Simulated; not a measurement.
**Single-point calculation, with input and output: HoSb**

System: HoSb (2 atoms in the cell).
Method: DFT, PBE, plane waves, PAW, Ueff = 4 eV on Ho f.

The structure was built on a prototype by a generator; it need not be a known phase. The run did not end well. Figures and captions count atoms from 1; the log counts them from 0 in places.

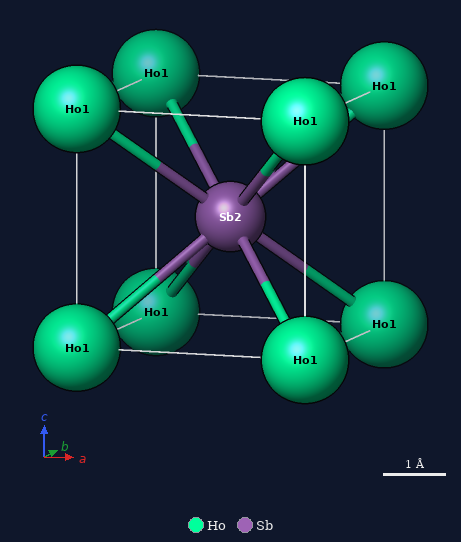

*The structure (ball-and-stick view of the cell of the calculation, seen slightly off an axis; atoms are numbered from 1 in the order of the input). An atom can appear more than once, as a periodic image.*

Near neighbours in the periodic cell (some may lie outside the picture): Ho has 8 Sb at 3.38 Å; Sb has 8 Ho at 3.38 Å.

Outcome:

| quantity | value |
| --- | --- |
| outcome | stopped at the time limit |
| space group (tolerance 0.01 Å) | Pm-3m (221) |
| hardware | 2 threads of Arm Neoverse V2, 24 GiB of memory available, shared host |
| wall time | 67 s (CPU time 2 min) |
| peak memory | 0.38 GiB |

Diagnosis:

Settings chosen away from the usual ones: scf.occupations.method = "methfessel_paxton", scf.occupations.width = 0.005, scf.lower_state_search = "standard", hamiltonian.hubbard = {"sites": [{"species": "Ho", "l": "f", "u_eff": 4.0}], "double_counting": "fll"}. The run was cut off by its time limit, so the output is incomplete. The program warns: cancelled by the caller after 9 completed SCF iterations.

Input file:
```yaml
crystal:
  lattice:
    - [3.9057625029, 0.0, 0.0]
    - [0.0, 3.9057625029, 0.0]
    - [0.0, 0.0, 3.9057625029]
  atoms:
    - { symbol: Ho, position: [0.0, 0.0, 0.0], spin: 4.0 }
    - { symbol: Sb, position: [0.5, 0.5, 0.5] }
basis:
  ecutwfc: 420
  ecutrho_ratio: 4
kpoints:
  mp_grid: { grid: [8, 8, 8] }
hamiltonian:
  xc: pbe
  hubbard: { sites: [{ species: Ho, l: f, u_eff: 4.0 }], double_counting: fll }
scf:
  occupations: { method: methfessel_paxton, width: 0.005 }
  lower_state_search: standard
output:
  forces: true
  stress: true
magnetization:
  spin_polarized: true
```

Command:
```bash
dft run input.yaml --threads 2 --pin off --max-ram 2662MiB --backend cpu --events-out ev --progress --plain --runs-dir out
```

The program's output:
```
Ho: projections on atomic orbitals take those of the free atom [Kr 4d10] 4f11 5s2 5p6 5d0 6s2, of charge +0.00 (hamiltonian.pseudopotentials.projection_atoms); the dataset's partial waves leave at most 4.5e-4 of an orbital's norm unspanned inside its sphere
Sb: projections on atomic orbitals take those of the free atom [Kr] 4d10 5s2 5p3, of charge +0.00 (hamiltonian.pseudopotentials.projection_atoms); the dataset's partial waves leave at most 3.6e-6 of an orbital's norm unspanned inside its sphere
Engine: dft, aarch64-unknown-linux-gnu
Pseudopotentials: kind: paw
Pseudopotential: Ho, paw, valence charge 21, recommended cutoff 420 eV (normal), Ho.paw
Pseudopotential: Sb, paw, valence charge 15, recommended cutoff 420 eV (normal), Sb.paw
Functional definition: PBE
  parameter kappa = 0.804
  parameter beta = 0.06672455060314922
  exchange = pbe_x(kappa = kappa, mu = beta*pi^2/3)
  correlation = pbe_c(beta = beta)
Crystal: 2 atoms, lattice volume = 59.582 Å³
Basis set: ecut = 420 eV, 1189 PW (Γ), exchange–correlation on 54×54×54 points (8 copies of the dense FFT grid, shifted against one another)
Bands: 26, of which v1, the nominal top of the filled ones, is band 18 counted from 1 (17 counted from 0)
Symmetry: 48 space group operations
Space group: Pm-3m (ITA 221), of the structure as read, at distance tolerance 3.9e-5 Å
Magnetic group: BNS 221.92 (UNI 1594), of the structure as read, at distance tolerance 3.9e-5 Å
k-points: 35 of 512
Non-local potential: Ho, projectors of the file, l = 0: 3, l = 1: 2, l = 2: 2, l = 3: 3
Non-local potential: Sb, projectors of the file, l = 0: 2, l = 1: 2, l = 2: 2, l = 3: 2
PAW form: soft (Blöchl's): semilocal exchange-correlation on the pseudo side does not see the compensation charge
PAW one-centre angular grid: Ho, 590 points (default); XC on 64 Gauss nodes
PAW one-centre angular grid: Sb, 590 points (default); XC on 64 Gauss nodes
Initial density: superposition of atomic densities (chi_scale 0.1, normalization cell, long waves kept (reshape's long-wave potential 0.00 eV rms))
Initial wavefunctions: pseudopotential atomic-orbital guess
Functional: x = pbe(κ = 0.804, μ = 0.2195149727645171), c = pbe(β = 0.06672455060314922)
SCF iter   1: F=—  HF=-17804.523010 eV  |F-HF|=—  |Δ(HF+E_count)|=         —  Δρ=5.25e-2 (↑2.80e-2 ↓5.25e-2)  dr2=1.20e0  dr2_m=6.77e-1  M=4.130 μB ∫|m|=4.180 μB  β_m=0.30  ethr=3.10e-3  ⟨swp⟩=5.0  Hψ=7521  notcnv=0
preconditioner: auto → Resta (q_TF=auto, 2.509 Å⁻¹)  ε∞=3.8  [insulator: Δε(μ)=0.032 eV  Ē_g=16.884 eV  σ=0.005 eV  W_gap=1.00  n_scr=18 (ndim 8)  ℏωp=28.1 eV  f_vac=0.000  D(μ)=-0.01/eV (n_scr^D=0)  ε∞_Penn≈3.8]
spin=Collinear: Resta preconditioning applied to the charge; magnetization (m = ρ↑ − ρ↓) channel mixes plain (no charge-response kernel on spin).
SCF iter   2: F=—  HF=-17804.864072 eV  |F-HF|=—  |Δ(HF+E_count)|=   3.41e-1  Δρ=2.04e-2 (↑2.04e-2 ↓1.18e-2)  dr2=6.53e-1  dr2_m=5.67e-2  M=3.785 μB ∫|m|=3.852 μB  β_m=0.36  ethr=3.10e-3  ⟨swp⟩=2.0  Hψ=3499  notcnv=2
SCF iter   3: F=—  HF=-17804.546834 eV  |F-HF|=—  |Δ(HF+E_count)|=   3.17e-1  Δρ=1.76e-2 (↑9.06e-3 ↓1.76e-2)  dr2=1.09e-1  dr2_m=6.86e-2  M=3.870 μB ∫|m|=3.924 μB  β_m=0.42  ethr=1.81e-3  ⟨swp⟩=3.0  Hψ=3255  notcnv=0
SCF iter   4: F=—  HF=-17804.592009 eV  |F-HF|=—  |Δ(HF+E_count)|=   4.52e-2  Δρ=1.38e-2 (↑2.82e-3 ↓1.38e-2)  dr2=9.64e-2  dr2_m=2.68e-2  M=3.903 μB ∫|m|=3.962 μB  β_m=0.71  ethr=3.03e-4  ⟨swp⟩=2.8  Hψ=4057  notcnv=0
SCF iter   5: F=—  HF=-17804.622990 eV  |F-HF|=—  |Δ(HF+E_count)|=   3.10e-2  Δρ=9.46e-3 (↑1.80e-3 ↓9.46e-3)  dr2=5.87e-2  dr2_m=8.56e-3  M=3.934 μB ∫|m|=4.007 μB  β_m=0.75  ethr=2.68e-4  ⟨swp⟩=2.5  Hψ=3716  notcnv=0
SCF iter   6: F=—  HF=-17804.622477 eV  |F-HF|=—  |Δ(HF+E_count)|=   5.12e-4  Δρ=5.28e-3 (↑5.04e-4 ↓5.28e-3)  dr2=1.43e-2  dr2_m=3.74e-3  M=3.927 μB ∫|m|=4.003 μB  β_m=0.66  ethr=1.63e-4  ⟨swp⟩=2.7  Hψ=3376  notcnv=1
SCF iter   7: F=—  HF=-17804.625318 eV  |F-HF|=—  |Δ(HF+E_count)|=   2.84e-3  Δρ=3.21e-3 (↑4.30e-4 ↓3.21e-3)  dr2=4.50e-3  dr2_m=1.57e-3  M=3.937 μB ∫|m|=4.008 μB  β_m=0.83  ethr=3.96e-5  ⟨swp⟩=2.8  Hψ=3373  notcnv=0
SCF iter   8: F=—  HF=-17804.631747 eV  |F-HF|=—  |Δ(HF+E_count)|=   6.43e-3  Δρ=6.31e-4 (↑1.57e-4 ↓6.31e-4)  dr2=2.84e-4  dr2_m=5.92e-5  M=3.934 μB ∫|m|=4.001 μB  β_m=0.73  ethr=1.25e-5  ⟨swp⟩=3.0  Hψ=4153  notcnv=0
SCF iter   9: F=—  HF=-17804.632941 eV  |F-HF|=—  |Δ(HF+E_count)|=   1.19e-3  Δρ=4.41e-4 (↑1.18e-4 ↓4.41e-4)  dr2=1.20e-4  dr2_m=3.05e-5  M=3.923 μB ∫|m|=3.996 μB  β_m=0.86  ethr=7.90e-7  ⟨swp⟩=3.0  Hψ=4050  notcnv=0
```

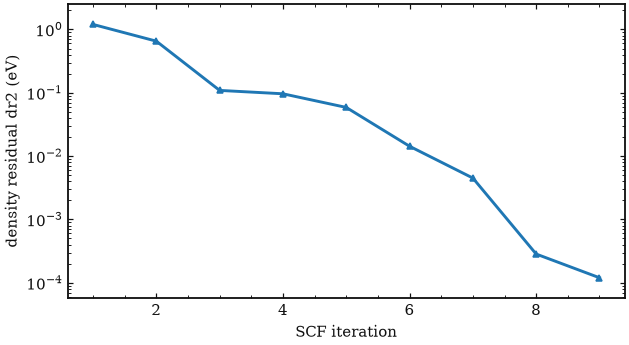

*Convergence of the self-consistent field: density residual dr2 against the SCF iteration.*

The run ended after 9 iterations.

```
Error: SIGTERM received: cancelled by the caller after 9 completed SCF iterations
```
